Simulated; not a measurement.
# What other settings do to the phonons of NaCl (model cell, started as NiAs type), part 2 of 2

Aim: a phonon run on NaCl (model cell, started as NiAs type) at the usual settings, then tests of other inputs against it.

DFT PBEsol, scalar-relativistic, plane waves, PAW.

So far. Step 2 (Response at finite wavevector): Symmetry leaves 2 wavevectors to solve. The lowest mode among them, the acoustic zeros apart, lies at q = (0, -0.5, 0) and is real, 75.2 cm⁻¹.

The structure was built from a prototype and need not be the compound's stable phase.

**3. Test: spin polarisation on**

The change under test: spin polarisation on. A non-magnetic cell should fall back to the same result. Against the base run the input also has no Raman tensors, no q mesh and Gaussian smearing of 0.05 eV.

File input.yaml:

```yaml
crystal:
  lattice:
    - [3.8849606516, 0.0, 0.0]
    - [-1.9424803258, 3.364474617, 0.0]
    - [0.0, 0.0, 6.7481349738]
  atoms:
    - { symbol: Na, position: [0.0, 0.0, 0.0], spin: 1.0 }
    - { symbol: Na, position: [0.0, 0.0, 0.5] }
    - { symbol: Cl, position: [0.3333333333, 0.6666666667, 0.25] }
    - { symbol: Cl, position: [0.6666666667, 0.3333333333, 0.75] }
kpoints:
  mp_grid: { grid: [6, 6, 4] }
hamiltonian:
  xc: pbesol
scf:
  occupations: { method: gaussian, width: 0.05 }
output:
  eigenvalues: true
  populations: true
magnetization:
  spin_polarized: true
phonons:
  method: dfpt
  dielectric: true
  rigid_motions: translations
```

Launch:

```bash
$ dft run input.yaml --threads 4 --pin off --max-ram 7168MiB --backend cpu --events-out ev --progress --plain --runs-dir out
```

Numbers of over 12 decimals in the logs are rounded to 6 here.

The program printed:

```text
[...]
Crystal: 4 atoms, lattice volume = 88.204 Å³
Basis set: ecut = 420 eV, 1727 PW (Γ), exchange–correlation on 54×54×96 points (8 copies of the dense FFT grid, shifted against one another)
Bands: 21, of which v1, the nominal top of the filled ones, is band 16 counted from 1 (15 counted from 0)
Symmetry: 12 space group operations
[...]
k-points: 24 of 144
[...]
Starting moments: Σ|m| = 1 μB on 1 of 4 sites
[...]
SCF 1 converged in 12 iterations: F = -5080.471686 eV  dr2 = 9.66e-11
[...]
Bands: 20, of which v1, the nominal top of the filled ones, is band 16 counted from 1 (15 counted from 0)
Symmetry: 24 space group operations
k-points: 47 of 144 (irreducible under 2 space group operations, time reversal used)
[...]
Stability of the state it starts from, as read at its close in the collinear treatment: not read negative (Ritz values of 1 − χ₀K, real part plus size of imaginary part, from 0.87 to 0.94, by its mixing steps under the symmetry group of the SCF that read it); its run was given moments
iter 1 solved again at ethr=2.14e-6 eV; its pass at ethr=3.10e-3 eV (dr2=6.83e-4 eV) is discarded
SCF iter   1: F=—  HF=-5080.471689 eV  |F-HF|=—  |Δ(HF+E_count)|=         —  Δρ=1.31e-6 (↑1.31e-6 ↓1.31e-6)  dr2=6.29e-9  dr2_m=0.00e0  M=0.000 μB ∫|m|=0.000 μB  β_m=0.30  ethr=2.14e-6  ⟨swp⟩=2.2  Hψ=6184  notcnv=0
eigensolver tolerance schedule: the retry pair's looser diagonalisation over-reported the residual by 108710.93 of it (diagonalisation noise at an unbounded share of the residual, at the tolerance the schedule requests for it); recorded, not acted on — ethr = c·dr2/N_el stays at c = 1.0e-1
[...]
spin=Collinear: Resta preconditioning applied to the charge; magnetization (m = ρ↑ − ρ↓) channel mixes plain (no charge-response kernel on spin).
SCF iter   2: F=—  HF=-5080.471686 eV  |F-HF|=—  |Δ(HF+E_count)|=   3.09e-6  Δρ=6.37e-7 (↑6.37e-7 ↓6.37e-7)  dr2=1.72e-9  dr2_m=0.00e0  M=0.000 μB ∫|m|=0.000 μB  β_m=0.25  ethr=1.96e-11  ⟨swp⟩=4.3  Hψ=2680  notcnv=0
[...]
SCF iter   4: F=-5080.471686 eV  HF=-5080.471686 eV  |F-HF|=2.73e-11  |Δ(HF+E_count)|=  2.28e-10  Δρ=1.25e-7 (↑1.25e-7 ↓1.25e-7)  dr2=5.80e-11  dr2_m=0.00e0  M=0.000 μB ∫|m|=0.000 μB  ethr=1.00e-12  ⟨swp⟩=4.0  Hψ=4247  notcnv=0
SCF 2 converged in 4 iterations: F = -5080.471686 eV  dr2 = 5.80e-11
[...]
Bands: 17, of which v1, the nominal top of the filled ones, is band 16 counted from 1 (15 counted from 0)
k-points: 24 of 144 (irreducible under 8 space group operations)
[...]
Eigensolver: Dense (48 Hₖ)
SCF iter   1: F=—  HF=-5080.467041 eV  |F-HF|=—  |Δ(HF+E_count)|=         —  Δρ=5.62e-5 (↑5.62e-5 ↓5.62e-5)  dr2=1.67e-6  dr2_m=1.88e-22  M=0.000 μB ∫|m|=0.000 μB  β_m=0.30  ethr=1.00e-1
[...]
SCF iter   3: F=-5080.467045 eV  HF=-5080.467045 eV  |F-HF|=1.71e-9  |Δ(HF+E_count)|=   2.26e-6  Δρ=1.22e-6 (↑1.22e-6 ↓1.22e-6)  dr2=1.68e-9  dr2_m=1.93e-26  M=0.000 μB ∫|m|=0.000 μB  ethr=2.63e-9
SCF 1 converged in 3 iterations: F = -5080.467045 eV  dr2 = 1.68e-9
[...]
SCF converged after 4 iterations
Magnetization: 0.0000 μB (16.0000 up, 16.0000 down)
Absolute magnetization: 0.0000 μB (∫|ρ↑−ρ↓|)
[...]
Per-site moments (μB) at R_I (Å): [(0.0, 1.157726), (0.0, 1.157726), (0.0, 1.157726), (0.0, 1.157726)]
Free energy (F): -5080.471686 eV
[...]
Internal energy: -5080.471686 eV  (E = F + TS)
E sigma→0 (E₀):  -5080.471686 eV
Fermi energy:    3.716060 eV
[...]
--- Band table (eV; the first three rows and the last of 94) ---
  k-point 0 ↑: bands = [... 12 lower, 1.0471, 1.0471, 1.2665, 1.2665, 6.1653, 8.4293, 11.2382, 11.3952]
  k-point 1 ↑: bands = [... 12 lower, 1.0782, 1.0782, 1.2333, 1.2333, 6.6573, 8.2953, 11.0502, 11.0552]
  k-point 2 ↑: bands = [... 12 lower, 1.1547, 1.1547, 1.1547, 1.1547, 7.6438, 7.6438, 10.8088, 10.8088]
  k-point 46 ↓: bands = [... 12 lower, 0.2399, 0.4597, 0.6040, 0.7587, 8.8623, 9.6507, 9.9913, 10.5358]
[...]
ASR residual: 1.496e-4 → 0.000e0 eV/Å²; symmetrization residual: 8.674e-6 eV/Å²
  ASR residual per site (eV/Å²): 1.35e-4 1.35e-4 1.50e-4 1.50e-4
[...]
ε∞ (high-frequency dielectric tensor):
        2.564948     0.000000     0.000000
        0.000000     2.564948     0.000000
        0.000000     0.000000     2.563067
  ε⁰ (static dielectric tensor: ions relaxed, cell fixed):
        6.124437    -0.000000     0.000000
       -0.000000     6.124437     0.000000
        0.000000     0.000000     5.942947
  ε⁰ − ε∞ (ionic part):
        3.559489    -0.000000     0.000000
       -0.000000     3.559489     0.000000
        0.000000     0.000000     3.379880
[...]
Born effective charges Z* (e; rows j = field, columns β = displacement):
    site 0:
         1.08026    0.00000   -0.00000
         0.00000    1.08026    0.00000
        -0.00000    0.00000    1.11392
    site 1:
         1.08026   -0.00000    0.00000
         0.00000    1.08026   -0.00000
         0.00000   -0.00000    1.11392
    site 2:
        -1.08026   -0.00000   -0.00000
         0.00000   -1.08026    0.00000
         0.00000    0.00000   -1.11392
    site 3:
        -1.08026   -0.00000   -0.00000
        -0.00000   -1.08026    0.00000
         0.00000    0.00000   -1.11392
  Z* charge neutrality: 2.530e-3 e pre-enforcement
  solved inside a basis spanned on kpoints, on 6×6×4 k-points, its susceptibility summed on 10×10×4: ε∞ is read to err by 4.8e-3, Z* by 1.1e-2 e (field_mesh: kpoints solves on kpoints); Z* is corrected for what the basis lacks
  optical modes at Γ without the LO–TO term, one row a degenerate level:
      ω (cm⁻¹)  modes    IR ((D/Å)²/amu)
        110.51      2             0.0000
        118.08      2             0.0000
        161.95      2             7.7221
        171.13      1             0.0000
        171.38      1             4.1054
        240.43      1             0.0000
  optical modes at Γ + LO–TO along q̂ = [1.0000, 0.0000, 0.0000]:
      ω (cm⁻¹)  modes    IR ((D/Å)²/amu)
        110.51      2             0.0000
        118.08      2             0.0000
        161.95      1             3.8610
        171.13      1             0.0000
        171.38      1             4.1054
        240.43      1             0.0000
        250.26      1             3.8610
  optical modes at Γ + LO–TO along q̂ = [0.0000, 1.0000, 0.0000]:
      ω (cm⁻¹)  modes    IR ((D/Å)²/amu)
        110.51      2             0.0000
        118.08      2             0.0000
        161.95      1             3.8610
        171.13      1             0.0000
        171.38      1             4.1054
        240.43      1             0.0000
        250.26      1             3.8610
  optical modes at Γ + LO–TO along q̂ = [0.0000, 0.0000, 1.0000]:
      ω (cm⁻¹)  modes    IR ((D/Å)²/amu)
        110.51      2             0.0000
        118.08      2             0.0000
        161.95      2             7.7221
        171.13      1             0.0000
        240.43      1             0.0000
        260.97      1             4.1054
--- Löwdin populations: 4 sites ---
  site symbol       q [e]    m [muB]
     0     Na      8.3064     0.0000
     1     Na      8.3064     0.0000
     2     Cl      7.6525     0.0000
     3     Cl      7.6525     0.0000
  spilling = 0.002571 (of n_electrons = 32.000000)
```

Wall time 61 s (4 threads of Arm Neoverse V2, shared host); peak memory 0.84 GiB.

Numbers from this step:

| Property | Result |
| --- | --- |
| gap by spin | 4.899, 4.899 eV |
| sum-rule residual before enforcement | 1.50e-4 eV/Å² |
| miss of the charge sum rule | 0.002530 e |
| estimated error of the dielectric tensor | 0.004835 |
| estimated error of the Born charges | 0.01069 e |
| largest Born charge (third of the trace) | 1.091 e |
| mean static dielectric constant | 6.064 |

Without the LO-TO term. Patterns of degenerate modes are one choice out of their space. The modes at Γ (shares of kinetic energy by element, %):

```tsv
mode	frequency (cm⁻¹)	symmetry	Na %	Cl %
1	0.0	acoustic	39	61
2	0.0	acoustic	39	61
3	0.0	acoustic	39	61
4	110.5	E2g	0	100
5	110.5	E2g	0	100
6	118.1	E2u	100	0
7	118.1	E2u	100	0
8	161.9	E1u	61	39
9	161.9	E1u	61	39
10	171.1	B1g	0	100
11	171.4	A2u	61	39
12	240.4	B2u	100	0
```

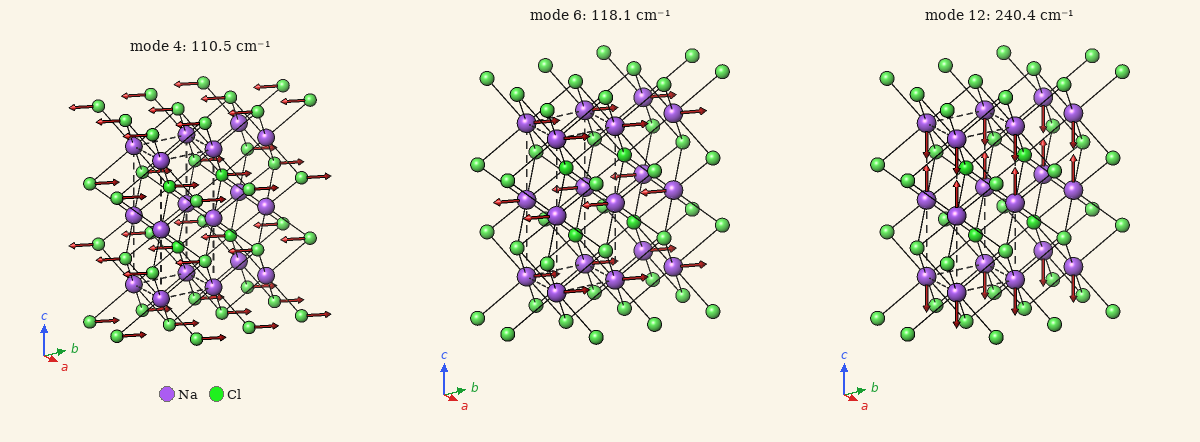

Displacement patterns of modes 4, 6 and 12 at Γ; arrows are exaggerated. 1×2×1 cells are drawn. Some periodic images of atoms are drawn too.

With spin polarisation on the modes at Γ move by less than 0.1 cm⁻¹.

**4. Test: Fermi-Dirac smearing 0.25 eV**

The change under test: Fermi-Dirac smearing 0.25 eV. Smearing changes how the states near the Fermi level or the gap screen a displacement. Against the base run the input also has no Raman tensors.

File input.yaml:

```yaml
crystal:
  lattice:
    - [3.8849606516, 0.0, 0.0]
    - [-1.9424803258, 3.364474617, 0.0]
    - [0.0, 0.0, 6.7481349738]
  atoms:
    - { symbol: Na, position: [0.0, 0.0, 0.0] }
    - { symbol: Na, position: [0.0, 0.0, 0.5] }
    - { symbol: Cl, position: [0.3333333333, 0.6666666667, 0.25] }
    - { symbol: Cl, position: [0.6666666667, 0.3333333333, 0.75] }
kpoints:
  mp_grid: { grid: [6, 6, 4] }
hamiltonian:
  xc: pbesol
scf:
  occupations: { method: fermi_dirac, width: 0.25 }
output:
  eigenvalues: true
phonons:
  method: dfpt
  dielectric: true
  rigid_motions: translations
  qmesh: [2, 2, 1]
  temperatures: { t_max: 1000, t_step: 50 }
  qpath:
    path:
      - [[0.0, 0.0, 0.0], [0.5, 0.0, 0.0], [0.33333333, 0.33333333, 0.0], [0.0, 0.0, 0.0], [0.0, 0.0, 0.5], [0.5, 0.0, 0.5], [0.33333333, 0.33333333, 0.5], [0.0, 0.0, 0.5]]
      - [[0.5, 0.0, 0.5], [0.5, 0.0, 0.0]]
      - [[0.33333333, 0.33333333, 0.5], [0.33333333, 0.33333333, 0.0]]
    npoints: 10
```

The program printed:

```text
Warning: phonons: the dynamical matrix that this run interpolates holds no multipole term above the dipole-dipole one, and a site of this crystal is no centre of inversion, so its interpolated transverse optical and acoustic branches and sound speeds can stay off near Gamma, and the density of states and the thermodynamics with them. What a run solves at a wave vector of phonons.qpoints, Gamma apart, where the deck admits one, is free of this, and under fd what a larger phonons.supercell samples
band count auto-derived: 22 (N_el = 32.0; filled up to band 16; 20 by the electrons, moments and atoms)
Engine: dft, aarch64-unknown-linux-gnu
Pseudopotentials: kind: paw
Pseudopotential: Na, paw, valence charge 9, recommended cutoff 420 eV (normal), Na.paw
Pseudopotential: Cl, paw, valence charge 7, recommended cutoff 420 eV (normal), Cl.paw
Functional definition: PBEsol
  exchange = pbesol_x
  correlation = pbesol_c
Crystal: 4 atoms, lattice volume = 88.204 Å³
Basis set: ecut = 420 eV, 1727 PW (Γ), exchange–correlation on 54×54×96 points (8 copies of the dense FFT grid, shifted against one another)
Bands: 22, of which v1, the nominal top of the filled ones, is band 16 counted from 1 (15 counted from 0)
Symmetry: 24 space group operations
k-points: 47 of 144 (irreducible under 2 space group operations, time reversal used)
Non-local potential: Na, projectors of the file, l = 0: 3, l = 1: 2, l = 2: 1
Non-local potential: Cl, projectors of the file, l = 0: 2, l = 1: 2, l = 2: 2
PAW form: soft (Blöchl's): semilocal exchange-correlation on the pseudo side does not see the compensation charge
PAW frozen core: Na, regenerated for the run's functional, and the local potential with it (the file was generated under x = pbe(κ = 0.804, μ = 0.219515), c = pbe(β = 0.066725))
PAW frozen core: Cl, regenerated for the run's functional, and the local potential with it (the file was generated under x = pbe(κ = 0.804, μ = 0.219515), c = pbe(β = 0.066725))
PAW one-centre angular grid: Na, 110 points (default); XC on 64 Gauss nodes
PAW one-centre angular grid: Cl, 110 points (default); XC on 64 Gauss nodes
Initial density: superposition of atomic densities (neutral atoms: chi_scale 0, normalization atom), corrected by the library's trained network
Initial wavefunctions: pseudopotential atomic-orbital guess
Functional: x = pbesol(κ = 0.804, μ = 0.123457), c = pbesol(β = 0.046)
SCF iter   1: F=—  HF=-5080.478325 eV  |F-HF|=—  |Δ(HF+E_count)|=         —  Δρ=2.91e-3  dr2=7.75e-3  ethr=1.77e-3  ⟨swp⟩=5.2  Hψ=4205  notcnv=0
preconditioner: auto → Resta (q_TF=auto, 2.304 Å⁻¹)  ε∞=2.1  [insulator: Δε(μ)=4.844 eV  Ē_g=20.051 eV  σ=0.250 eV  W_gap=1.00  n_scr=22 (ndim 8)  ℏωp=20.9 eV  f_vac=0.039  D(μ)=0.00/eV (n_scr^D=0)  ε∞_Penn≈2.1]
SCF iter   2: F=—  HF=-5080.472642 eV  |F-HF|=—  |Δ(HF+E_count)|=   5.68e-3  Δρ=1.65e-3  dr2=3.57e-3  ethr=2.42e-5  ⟨swp⟩=2.8  Hψ=2078  notcnv=0
SCF iter   3: F=—  HF=-5080.472358 eV  |F-HF|=—  |Δ(HF+E_count)|=   2.84e-4  Δρ=1.29e-3  dr2=1.84e-3  ethr=1.12e-5  ⟨swp⟩=2.0  Hψ=1410  notcnv=0
SCF iter   4: F=—  HF=-5080.471733 eV  |F-HF|=—  |Δ(HF+E_count)|=   6.25e-4  Δρ=3.82e-4  dr2=1.29e-4  ethr=5.75e-6  ⟨swp⟩=2.0  Hψ=1285  notcnv=0
SCF iter   5: F=—  HF=-5080.471696 eV  |F-HF|=—  |Δ(HF+E_count)|=   3.74e-5  Δρ=6.65e-5  dr2=6.75e-6  ethr=4.02e-7  ⟨swp⟩=2.0  Hψ=1410  notcnv=0
SCF iter   6: F=—  HF=-5080.471686 eV  |F-HF|=—  |Δ(HF+E_count)|=   9.63e-6  Δρ=9.73e-6  dr2=1.55e-7  ethr=2.11e-8  ⟨swp⟩=2.0  Hψ=1362  notcnv=0
SCF iter   7: F=—  HF=-5080.471690 eV  |F-HF|=—  |Δ(HF+E_count)|=   4.13e-6  Δρ=1.03e-6  dr2=1.28e-9  ethr=4.83e-10  ⟨swp⟩=2.0  Hψ=1412  notcnv=0
SCF iter   8: F=—  HF=-5080.471690 eV  |F-HF|=—  |Δ(HF+E_count)|=   2.18e-9  Δρ=7.56e-7  dr2=7.25e-10  ethr=1.00e-12  ⟨swp⟩=6.0  Hψ=4617  notcnv=0
SCF iter   9: F=-5080.471690 eV  HF=-5080.471690 eV  |F-HF|=5.37e-11  |Δ(HF+E_count)|=  2.15e-10  Δρ=2.40e-7  dr2=7.39e-11  ethr=1.00e-12  ⟨swp⟩=4.2  Hψ=4390  notcnv=0
SCF 1 converged in 9 iterations: F = -5080.471690 eV  dr2 = 7.39e-11
[...]
Step failed. What follows is not a result of the run: it is the report of the last solve that finished, which converged after 9 SCF iterations.
Free energy (F): -5080.471690 eV
Harris-Foulkes:  -5080.471690 eV  (|F-HF|=5.37e-11)
Internal energy: -5080.471632 eV  (E = F + TS)
E sigma→0 (E₀):  -5080.471661 eV
Entropy (-TS):   -0.000058 eV (-0.014 meV/atom)
Fermi energy:    4.213537 eV
--- Per-component energies (eV) ---
  E_band       = -464.775920
  E_kinetic    = 565.187058
  E_local      = -3058.523704  (includes V_loc(G=0)·N_el)
  E_nonlocal   = 289.653992
  E_hartree    = 1077.633823
  E_xc         = -289.975046
  E_vxc        = -343.680072  (∫ρ·V_xc dr)
  E_paw        = -1790.636619  (= ΣΔE_a)
  E_vpaw       = -72.680845  (= ΣTr[D̂ρ^β])
  E_aug_tail   = 0.000145  (compensation charges beyond the density's cutoff)
  E_ewald      = -1874.077532
  E_core_change = 0.266252  (= ΣΔE_core)
  E_smearing   = -0.000058  (= −TS)
  E_closure    = 0.000000  (closes the sum)
  Σ components = -5080.471690   (vs F -5080.471690, Δ=0.00e0)
--- Band table (eV; the first three rows and the last of 47) ---
  k-point 0: bands = [... 12 lower, 1.0471, 1.0471, 1.2665, 1.2665, 6.1652, 8.4293, 11.2382, 11.3952, ... 2 higher]
  k-point 1: bands = [... 12 lower, 1.0782, 1.0782, 1.2333, 1.2333, 6.6573, 8.2953, 11.0501, 11.0552, ... 2 higher]
  k-point 2: bands = [... 12 lower, 1.1547, 1.1547, 1.1547, 1.1547, 7.6437, 7.6437, 10.8088, 10.8088, ... 2 higher]
  k-point 46: bands = [... 12 lower, 0.2398, 0.4597, 0.6040, 0.7587, 8.8623, 9.6506, 9.9913, 10.5358, ... 2 higher]
End of that report.
Error: Γ-DFPT ε∞ and Z* are undefined for a ground state with partly filled bands, as here, since free carriers in a crystal screen a static homogeneous field. In a gapped crystal the cause is smearing tails, as with the default Fermi–Dirac width of 0.1 eV at gaps under some 2 eV. If the crystal has a gap, set `scf.occupations.method: fixed`, or, in a phonon run without `phonons.dynamical_quadrupoles`, leave `phonons [...]
```

The job ended after 2.1 s (4 threads; peak memory 0.38 GiB).

The run ended with an error after its SCF cycle had converged; no result of it is taken.

**5. Test: a path without a q mesh**

The change under test: a path without a q mesh. Against the base run the input also has no Raman tensors and a cap on SCF iterations.

input.yaml, the sections that differ from step 4:

```yaml
scf:
  occupations: { method: fixed }
  max_iter: 60
phonons:
  method: dfpt
  dielectric: true
  rigid_motions: translations
  qpath: { path: [[0, 0, 0], [0.5, 0, 0]], npoints: 10 }
# crystal, kpoints, hamiltonian, output: as in step 4
```

The program printed:

```text
Error: invalid value for `phonons.qpath`: set with method: dfpt but no qmesh — the dispersion is interpolated from the force constants that qmesh's solves give; without qmesh the run has at most the zone centre's force constants, and it interpolates nothing from them; set qmesh ([4, 4, 4], say), the mesh of wave vectors that is solved, alongside qpath
```

Run time: 0.02 s. Hardware: 4 threads; peak memory 0.15 GiB.

The input was rejected at the start.

The program's message: “Error: invalid value for `phonons.qpath`: set with method: dfpt but no qmesh — the dispersion is interpolated from the force constants that qmesh's solves give; without qmesh the run has at most the z …”

The fault put into the input: a path without a q mesh.

**6. Outcome**

```json
{"highest optical mode at the zone centre (no LO-TO term), base": "240 cm⁻¹", "lowest optical zone-centre mode, base": "111 cm⁻¹", "highest optical mode at the zone centre (no LO-TO term), spin polarisation on": "240 cm⁻¹", "lowest optical zone-centre mode, spin polarisation on": "111 cm⁻¹"}
```

With spin polarisation on the modes at Γ move by less than 0.1 cm⁻¹. With Fermi-Dirac smearing 0.25 eV the run ended with an error. With a path without a q mesh the run was refused at the start: a path without a q mesh. The q mesh is too sparse to interpolate, so only the solved wavevectors are given. The program warns that the interpolation holds no quadrupole term, so branches close to Γ can be off in this crystal. The starting cell was built on a prototype and not taken from a measurement, so the phase need not exist. These are harmonic frequencies at zero temperature: anharmonic shifts, linewidths and thermal expansion are left out.

[Logs are printed without paths, hosts, clocks, repeated set-up lines and the standing remarks that a program may print on its own settings, such as how far it seeks lower states.]

[Hosts, paths, dates, database ids (printed as entryN), source tags and the programs' standing remarks are cut or masked in the printed files.]
